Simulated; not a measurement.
# Si(111) ending in OH, face by face

A Si(111) slab of 6 atomic planes whose upper face ends in OH on 25 % of the surface atoms and hydrogen on the rest, and whose lower face ends in hydrogen (a = 3.840 Å in the plane for the 1 × 1 cell; the run's own cell, to which the k-points belong, is 2 × 2). Each panel weighs the states by their share in the outer region on that side and the vacuum beyond, unfolded onto the zone of the 1 × 1 surface cell. Calculated with the PBE functional (a plane-wave cutoff of 420 eV and 3 × 3 × 1 k-points). Zero is the highest filled state on the path.

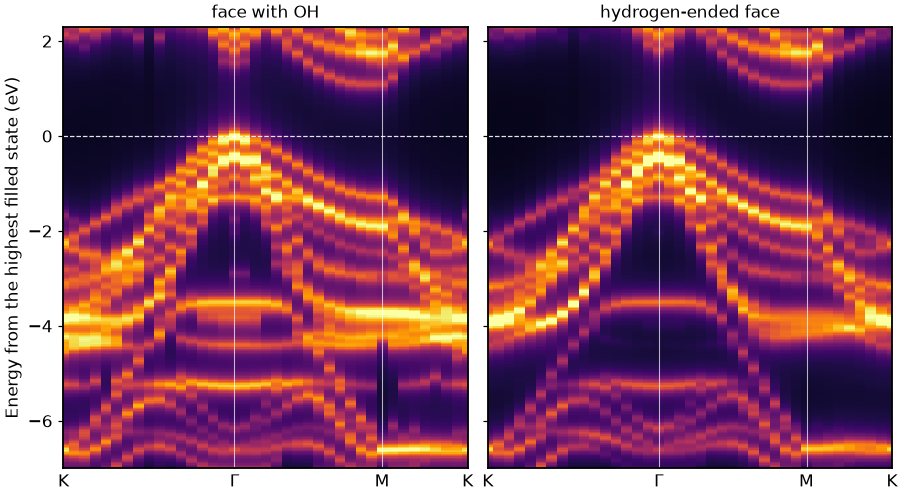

Some levels keep to one side. This one, for example, has over 60 % of the weight in the outer layers of one face and under 10 % in those of the other:

| held by | point | energy (eV) | share there (%) | share at the other face (%) |
| --- | --- | --- | --- | --- |
| hydrogen-ended face | K | −3.94 | 69 | 6 |

The region with OH holds one atomic plane of Si and that of the other face two, so Si's own bands carry less weight in the former. For comparison, half of the levels shown have more than 19 % of their weight in the outer layers with OH and more than 25 % in those of the other face. In so thin a slab bulk bands appear as separate lines too, which reach both faces. For this picture levels are drawn 200 meV wide (full width at half height); bright means much weight. Each panel has its own colour scale. Spin–orbit coupling is left out.

The run (SCF, states at listed k-points, fields at the nuclei and DOS, PBE, Si24H8O, 33 atoms, k-mesh 3×3×1, cutoff 420 eV) took 3.1 min on 4 threads of Intel Xeon at 2.80GHz (Skylake/Cascade Lake), shared host.
